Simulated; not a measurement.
**Geometry relaxation, with input and output: BiClO2**

BiClO2 (4 atoms in the cell), computed with DFT PBE, scalar-relativistic, plane waves, PAW, no spin polarisation.

The structure was made by a generator, so it may or may not be a known phase.

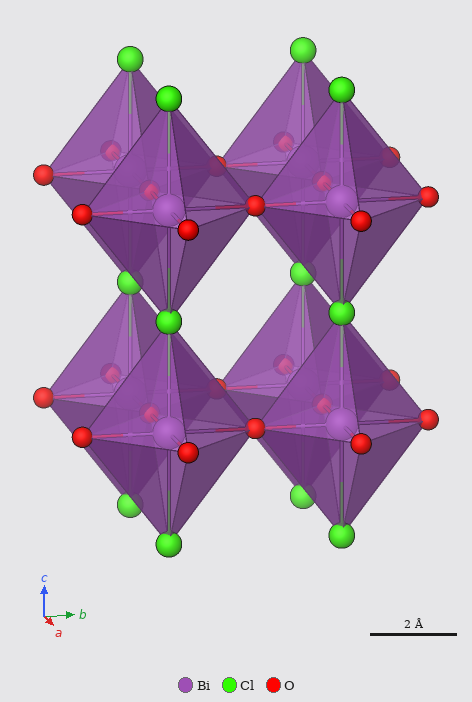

Figure 1. The starting structure (polyhedral view of the cell of the calculation, seen slightly off an axis; polyhedra are completed across the faces of the cell).

Input file:
```yaml
crystal:
  lattice:
    - [4.1618733368, 0.0, 0.0]
    - [0.0, 4.1618733368, 0.0]
    - [0.0, 0.0, 5.3741200442]
  atoms:
    - { symbol: Bi, position: [0.0, 0.0, 0.0] }
    - { symbol: Cl, position: [0.0, 0.0, 0.5] }
    - { symbol: O, position: [0.5, 0.0, 0.0] }
    - { symbol: O, position: [0.0, 0.5, 0.0] }
basis:
  ecutwfc: 420
kpoints:
  mp_grid: { grid: [12, 12, 10] }
hamiltonian:
  xc: pbe
scf:
  occupations: { method: gaussian, width: 0.1 }
output:
  forces: true
  stress: true
  eigenvalues: true
relax:
  adjacent_minimum: "off"
  f_tol: 0.01
  max_steps: 80
  cell: { stress_tol: 0.05 }
```

Launch command:
```bash
dft run input.yaml --threads 1 --pin off --max-ram 2048MiB --backend cpu --events-out ev --progress --plain --runs-dir out
```

The program's output:
```
Engine: dft, aarch64-unknown-linux-gnu
Pseudopotentials: kind: paw
Pseudopotential: Bi, paw, valence charge 15, recommended cutoff 420 eV (normal), Bi.paw
Pseudopotential: Cl, paw, valence charge 7, recommended cutoff 420 eV (normal), Cl.paw
Pseudopotential: O, paw, valence charge 6, recommended cutoff 420 eV (normal), O.paw
Functional definition: PBE
  parameter kappa = 0.804
  parameter beta = 0.06672455060314922
  exchange = pbe_x(kappa = kappa, mu = beta*pi^2/3)
  correlation = pbe_c(beta = beta)
Crystal: 4 atoms, lattice volume = 93.086 Å³
Basis set: ecut = 420 eV, 1801 PW (Γ), exchange–correlation on 60×60×72 points (8 copies of the dense FFT grid, shifted against one another)
Bands: 21, of which v1, the nominal top of the filled ones, is band 17 counted from 1 (16 counted from 0)
Symmetry: 16 space group operations
Space group: P4/mmm (ITA 123), of the structure as read, at distance tolerance 4.5e-5 Å
k-points: 168 of 1440
Non-local potential: Bi, projectors of the file, l = 0: 2, l = 1: 2, l = 2: 2, l = 3: 2
Non-local potential: Cl, projectors of the file, l = 0: 2, l = 1: 2, l = 2: 2
Non-local potential: O, projectors of the file, l = 0: 2, l = 1: 2, l = 2: 1
PAW form: soft (Blöchl's): semilocal exchange-correlation on the pseudo side does not see the compensation charge
PAW one-centre angular grid: Bi, 590 points (default); XC on 64 Gauss nodes
PAW one-centre angular grid: Cl, 110 points (default); XC on 64 Gauss nodes
PAW one-centre angular grid: O, 110 points (default); XC on 64 Gauss nodes
Initial density: superposition of atomic densities (neutral atoms: chi_scale 0, normalization atom), corrected by the library's trained network
Initial wavefunctions: pseudopotential atomic-orbital guess
Functional: x = pbe(κ = 0.804, μ = 0.2195149727645171), c = pbe(β = 0.06672455060314922)
SCF iter   1: F=—  HF=-14607.490986 eV  |F-HF|=—  |Δ(HF+E_count)|=         —  Δρ=1.36e-2  dr2=1.13e-1  ethr=1.77e-3  ⟨swp⟩=6.0  Hψ=17766  notcnv=0
preconditioner: auto → LDOS  [metal: Δε(μ)=0.030 eV  Ē_g=16.287 eV  σ=0.100 eV  W_gap=0.17  n_scr=18 (ndim 8)  ℏωp=22.4 eV  f_vac=0.239  D(μ)=1.93/eV (n_scr^D=14)  β→1.0]
SCF iter   2: F=—  HF=-14607.462098 eV  |F-HF|=—  |Δ(HF+E_count)|=   2.89e-2  Δρ=3.16e-3  dr2=6.14e-3  ethr=3.31e-4  ⟨swp⟩=2.0  Hψ=5402  notcnv=0
SCF iter   3: F=—  HF=-14607.465179 eV  |F-HF|=—  |Δ(HF+E_count)|=   3.08e-3  Δρ=7.35e-4  dr2=2.04e-4  ethr=1.81e-5  ⟨swp⟩=2.2  Hψ=5247  notcnv=0
SCF iter   4: F=—  HF=-14607.465275 eV  |F-HF|=—  |Δ(HF+E_count)|=   9.55e-5  Δρ=8.27e-5  dr2=3.87e-6  ethr=5.99e-7  ⟨swp⟩=2.3  Hψ=5666  notcnv=0
SCF iter   5: F=—  HF=-14607.465063 eV  |F-HF|=—  |Δ(HF+E_count)|=   2.11e-4  Δρ=2.10e-5  dr2=3.82e-7  ethr=1.14e-8  ⟨swp⟩=2.0  Hψ=6392  notcnv=0
SCF iter   6: F=-14607.465064 eV  HF=-14607.465064 eV  |F-HF|=3.77e-9  |Δ(HF+E_count)|=   1.11e-7  Δρ=3.73e-6  dr2=1.38e-8  ethr=2.94e-10  ⟨swp⟩=6.5  Hψ=17159  notcnv=0
SCF 1 converged in 6 iterations: F = -14607.465064 eV  dr2 = 1.38e-8
  greatest PAW one-centre occupation: 0.993 electrons in one spin orbital (limit 2), on the Bi atom at site 0 (counted from 0), in its partial waves of l = 2
relax step   1: F+E_penalty+E_count = -14607.46506359 eV  Δ(F+E_penalty+E_count) = +0.000e0 eV  max|allowed force component| = 1.141e-29 eV/Å  Δτ_max = 0.0000 Å  P = +0.138 GPa  Ω = 93.086 Å³  (6 SCF iters, dr2 threshold 1.00e-7 eV, accepted)
Crystal: 4 atoms, lattice volume = 93.255 Å³
Basis set: ecut = 420 eV, 1817 PW (Γ), exchange–correlation on 60×60×72 points (8 copies of the dense FFT grid, shifted against one another)
Initial density: handed on by an earlier stage of this run
Initial wavefunctions: those handed on with the density
iter 1 solved again at ethr=3.71e-7 eV; its pass at ethr=3.10e-3 eV (dr2=1.26e-4 eV) is discarded
SCF iter   1: F=—  HF=-14607.465108 eV  |F-HF|=—  |Δ(HF+E_count)|=         —  Δρ=3.34e-4  dr2=1.17e-4  ethr=3.71e-7  ⟨swp⟩=2.5  Hψ=19054  notcnv=0
preconditioner: auto → LDOS  [metal: Δε(μ)=0.006 eV  Ē_g=16.266 eV  σ=0.100 eV  W_gap=0.03  n_scr=18 (ndim 8)  ℏωp=22.4 eV  f_vac=0.235  D(μ)=2.58/eV (n_scr^D=18)  β→1.0]
SCF iter   2: F=—  HF=-14607.465085 eV  |F-HF|=—  |Δ(HF+E_count)|=   2.29e-5  Δρ=9.82e-5  dr2=5.64e-6  ethr=3.44e-7  ⟨swp⟩=2.0  Hψ=4700  notcnv=0
SCF iter   3: F=—  HF=-14607.464870 eV  |F-HF|=—  |Δ(HF+E_count)|=   2.16e-4  Δρ=4.30e-5  dr2=2.42e-6  ethr=1.66e-8  ⟨swp⟩=2.1  Hψ=5858  notcnv=0
SCF iter   4: F=-14607.464869 eV  HF=-14607.464869 eV  |F-HF|=2.66e-8  |Δ(HF+E_count)|=   3.36e-7  Δρ=5.31e-6  dr2=3.94e-8  ethr=2.50e-10  ⟨swp⟩=4.5  Hψ=17678  notcnv=0
SCF 2 converged in 4 iterations: F = -14607.464869 eV  dr2 = 3.94e-8
relax step   2: F+E_penalty+E_count = -14607.46486916 eV  Δ(F+E_penalty+E_count) = +1.944e-4 eV  max|allowed force component| = 2.786e-29 eV/Å  Δτ_max = 0.0000 Å  P = +0.028 GPa  Ω = 93.255 Å³  energy of the carried Pulay correction = -2.939e-4 eV  (4 SCF iters, dr2 threshold 8.50e-8 eV, accepted)
Initial wavefunctions: pseudopotential atomic-orbital guess (no wavefunctions were taken with the density)
iter 1 solved again at ethr=1.04e-7 eV; its pass at ethr=3.10e-3 eV (dr2=3.54e-5 eV) is discarded
SCF iter   1: F=—  HF=-14607.465313 eV  |F-HF|=—  |Δ(HF+E_count)|=         —  Δρ=3.19e-5  dr2=7.08e-8  ethr=1.04e-7  ⟨swp⟩=3.8  Hψ=29127  notcnv=0
preconditioner: auto → LDOS  [metal: Δε(μ)=0.006 eV  Ē_g=16.266 eV  σ=0.100 eV  W_gap=0.03  n_scr=18 (ndim 8)  ℏωp=22.4 eV  f_vac=0.235  D(μ)=2.60/eV (n_scr^D=18)  β→1.0]
SCF iter   2: F=—  HF=-14607.465160 eV  |F-HF|=—  |Δ(HF+E_count)|=   1.53e-4  Δρ=8.54e-6  dr2=4.70e-8  ethr=2.08e-10  ⟨swp⟩=3.1  Hψ=7714  notcnv=0
SCF iter   3: F=—  HF=-14607.465160 eV  |F-HF|=—  |Δ(HF+E_count)|=   1.30e-7  Δρ=2.72e-6  dr2=6.35e-9  ethr=1.38e-10  ⟨swp⟩=2.2  Hψ=4990  notcnv=0
SCF iter   4: F=—  HF=-14607.465160 eV  |F-HF|=—  |Δ(HF+E_count)|=   1.36e-7  Δρ=6.98e-7  dr2=3.24e-10  ethr=1.87e-11  ⟨swp⟩=2.2  Hψ=5351  notcnv=0
SCF iter   5: F=—  HF=-14607.465160 eV  |F-HF|=—  |Δ(HF+E_count)|=  8.22e-10  Δρ=2.57e-7  dr2=4.08e-11  ethr=1.00e-12  ⟨swp⟩=2.0  Hψ=5717  notcnv=0
SCF iter   6: F=-14607.465160 eV  HF=-14607.465160 eV  |F-HF|=9.09e-12  |Δ(HF+E_count)|=  7.42e-10  Δρ=5.76e-8  dr2=3.24e-12  ethr=1.00e-12  ⟨swp⟩=5.2  Hψ=14208  notcnv=0
SCF 3 converged in 6 iterations: F = -14607.465160 eV  dr2 = 3.24e-12
relax step   3: F+E_penalty+E_count = -14607.46516031 eV  Δ(F+E_penalty+E_count) = -2.912e-4 eV  max|allowed force component| = 9.072e-30 eV/Å  Δτ_max = 0.0000 Å  P = +0.033 GPa  Ω = 93.255 Å³  stress off target by 4.84e-2 GPa  SCF on the basis re-selected at this cell (its energy is not comparable with the rows above)  (6 SCF iters)
```

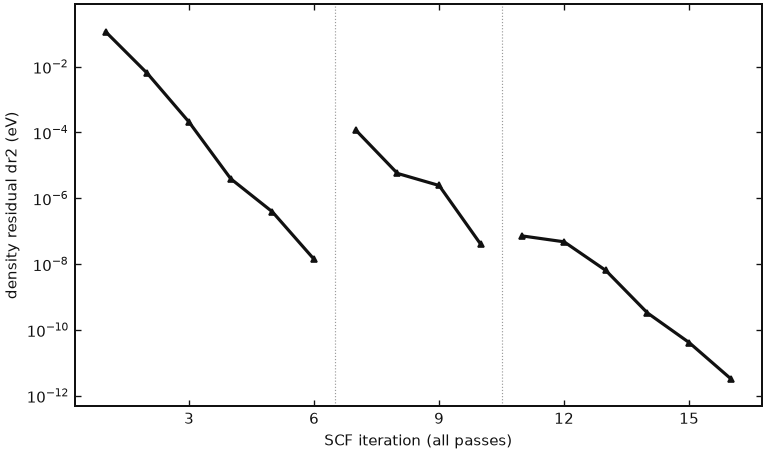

Figure 2. Convergence of the self-consistent field: density residual dr2 against the SCF iteration. The dotted lines part the SCF passes of the relaxation: geometry steps, rejected trials and re-solves on a re-selected basis. The passes take 6, 4 and 6 iterations.

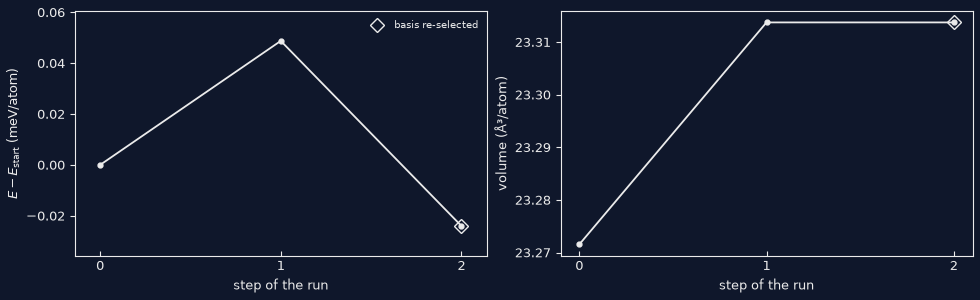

Figure 3. Progress of the relaxation, step by step (the first geometry is step 0 here and step 1 in the log). The energy rises by next to nothing (0.0 meV per atom) in 1 geometry step. All forces vanish by symmetry, so only the cell relaxes. Pressure: 0.14 GPa at the start and 0.03 GPa at the end. The atoms keep their places relative to the cell (all moves are under 0.005 Å). Cell: a = b 4.162 → 4.165 Å (+0.1 %), c 5.374 → 5.376 Å (0.0 %). Volume +0.2 %. The space group stays P4/mmm (No. 123). A last SCF at the same geometry on a re-selected plane-wave basis shifts the energy by −0.1 meV per atom. (Atoms are counted from 1 in the order of the input.)

```
basis re-selected at this cell: Δ(F+E_penalty+E_count) = -2.912e-4 eV, ΔP = +0.005 GPa vs the last step (what re-selecting the basis moved, of the pressure what is left beyond the Pulay correction that the steps carried, after the strain that the cell walked since its last selection, with what the two solves' SCF thresholds leave and, on support functions, any second-order correction that the steps lacked; it is no measure of the basis error at this ecutwfc). This SCF's stress stands 4.84e-2 GPa from its target on what of the cell is left free (relax.cell.stress_tol is 5.00e-2 GPa) and its largest allowed force component is 9.07e-30 eV/Å (relax.f_tol is 1.00e-2 eV/Å): within both
SCF converged after 6 iterations
Free energy (F): -14607.465160 eV
Harris-Foulkes:  -14607.465160 eV  (|F-HF|=9.09e-12)
Internal energy: -14607.452148 eV  (E = F + TS)
E sigma→0 (E₀):  -14607.458654 eV
Entropy (-TS):   -0.013013 eV (-3.253 meV/atom)
Fermi energy:    2.058293 eV
--- Per-component energies (eV) ---
  E_band       = -284.155913
  E_kinetic    = 806.230512
  E_local      = -3523.056560  (includes V_loc(G=0)·N_el)
  E_nonlocal   = 694.115617
  E_hartree    = 1273.795110
  E_xc         = -399.869398
  E_vxc        = -446.832693  (∫ρ·V_xc dr)
  E_paw        = -11644.084537  (= ΣΔE_a)
  E_vpaw       = -362.207450  (= ΣTr[D̂ρ^β])
  E_aug_tail   = 0.004390  (compensation charges beyond the density's cutoff)
  E_ewald      = -1814.587282
  E_smearing   = -0.013013  (= −TS)
  E_closure    = 0.000000  (closes the sum)
  Σ components = -14607.465160   (vs F -14607.465160, Δ=0.00e0)
--- Forces (eV/Å), atoms counted from 1 ---
  atom   1  Bi     0.00000000     0.00000000     0.00000000
  atom   2  Cl    -0.00000000     0.00000000     0.00000000
  atom   3  O      0.00000000     0.00000000     0.00000000
  atom   4  O     -0.00000000     0.00000000     0.00000000
  max |Σ_I F_I| component: 1.62e-29 eV/Å
--- Stress (GPa, compression-positive) ---
        0.048425       0.000000       0.000000
        0.000000       0.048425       0.000000
        0.000000       0.000000       0.002147
  P = ⅓ Tr σ = 0.0330 GPa (0.330 kbar)
--- Band table (eV; the first three rows and the last of 168) ---
  k-point 0: bands = ["-20.4894", "-20.2394", "-19.8481", "-19.8481", "-19.7250", "-15.4034", "-12.7244", "-10.9860", "-3.0572", "-3.0572", "-2.9384", "-2.3990", "1.3940", "1.3940", "1.4794", "1.4943", "1.6159", "1.6159", "9.0807", "10.6711", "12.7994"]
  k-point 1: bands = ["-20.4894", "-20.2385", "-19.8481", "-19.8481", "-19.7250", "-15.3973", "-12.7244", "-11.0078", "-3.2676", "-3.0540", "-3.0540", "-1.9664", "1.3962", "1.3962", "1.4917", "1.4923", "1.6083", "1.6083", "9.1382", "10.2894", "12.5577"]
  k-point 2: bands = ["-20.4894", "-20.2360", "-19.8482", "-19.8482", "-19.7250", "-15.3810", "-12.7243", "-11.0650", "-3.6570", "-3.0457", "-3.0457", "-1.2982", "1.4032", "1.4032", "1.4847", "1.5411", "1.5873", "1.5873", "9.1682", "9.5170", "12.1563"]
  k-point 167: bands = ["-20.0548", "-20.0421", "-19.8636", "-19.8636", "-19.7565", "-14.4888", "-14.4888", "-11.1104", "-9.1265", "0.2166", "0.4498", "0.4498", "0.5588", "1.1596", "2.0220", "2.0220", "2.3630", "4.9615", "6.5070", "7.8439", "7.8439"]
--- Relaxed structure (2 steps of the walk, 2 accepted, 1 SCFs on fresh bases) ---
  F+E_penalty+E_count = -14607.46516031 eV   max|allowed force component| = 9.072e-30 eV/Å   (the final SCF, on the basis selected at the relaxed cell)
  cell:  # Å, volume = 93.2550 Å³
    - [4.16486529308588, 4.421547817488925e-35, 0.0]
    - [4.421547817488925e-35, 4.16486529308588, 0.0]
    - [0.0, 0.0, 5.376133945370622]
  atoms:
    - { symbol: Bi, position: [3.2763453776858184e-37, -1.0053823416929744e-87, 0.0] }
    - { symbol: Cl, position: [3.2763453776858184e-37, -1.0053823416929744e-87, 0.49999999999999994] }
    - { symbol: O, position: [0.49999999999999994, -6.681911775230489e-52, 0.0] }
    - { symbol: O, position: [-8.02139730398942e-37, 0.49999999999999994, 0.0] }
```

Trajectory as extended XYZ (Å, eV, eV/Å), 3 frames, from step=1 to step=3:
```
4
Lattice="4.1619 0.0000 0.0000 0.0000 4.1619 0.0000 0.0000 0.0000 5.3741" Properties=species:S:1:pos:R:3:forces:R:3 step=1 energy=-14607.46506 pressure_GPa=0.14
Bi    0.0000    0.0000    0.0000    0.0000   0.0000   0.0000
Cl    0.0000    0.0000    2.6871    0.0000   0.0000   0.0000
O     2.0809    0.0000    0.0000    0.0000   0.0000   0.0000
O     0.0000    2.0809    0.0000    0.0000   0.0000   0.0000
4
Lattice="4.1649 0.0000 0.0000 0.0000 4.1649 0.0000 0.0000 0.0000 5.3761" Properties=species:S:1:pos:R:3:forces:R:3 step=2 energy=-14607.46487 pressure_GPa=0.03
Bi    0.0000    0.0000    0.0000    0.0000   0.0000   0.0000
Cl    0.0000    0.0000    2.6881    0.0000   0.0000   0.0000
O     2.0824    0.0000    0.0000    0.0000   0.0000   0.0000
O     0.0000    2.0824    0.0000    0.0000   0.0000   0.0000
4
Lattice="4.1649 0.0000 0.0000 0.0000 4.1649 0.0000 0.0000 0.0000 5.3761" Properties=species:S:1:pos:R:3:forces:R:3 step=3 energy=-14607.46516 pressure_GPa=0.03
Bi    0.0000    0.0000    0.0000    0.0000   0.0000   0.0000
Cl    0.0000    0.0000    2.6881    0.0000   0.0000   0.0000
O     2.0824    0.0000    0.0000    0.0000   0.0000   0.0000
O     0.0000    2.0824    0.0000    0.0000   0.0000   0.0000
```

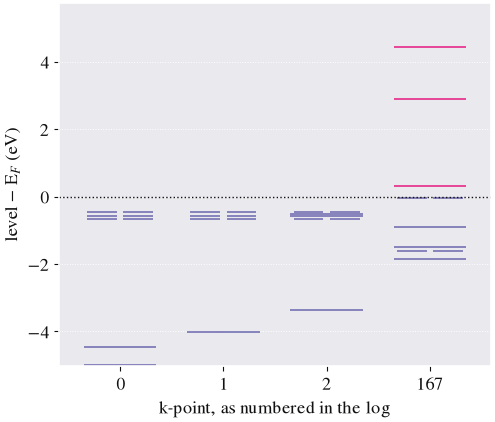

Figure 4. Kohn–Sham levels near the Fermi level (dotted) at the few k-points that the log prints; levels within 0.02 eV of each other stand side by side. The system is metallic on the full mesh.

Results in brief:

```csv
quantity,value
outcome,converged
space group (tolerance 0.01 Å),P4/mmm (123)
electrons treated,34
free energy,−14607.4652 eV
Fermi energy,2.058 eV
gap on the k-point mesh,none (metallic)
pressure,0.03 GPa
final volume,93.25 Å³
largest force (length of the vector) at the end,under 0.001 eV/Å
final cell,"a = 4.165 Å, b = 4.165 Å, c = 5.376 Å, α = 90.00°, β = 90.00°, γ = 90.00°"
hardware,"1 thread of Arm Neoverse V1, 24 GiB of memory available, shared host"
wall time,57 s
peak memory,0.55 GiB
```

Notes:

Spin–orbit coupling is left out, which matters for Bi.
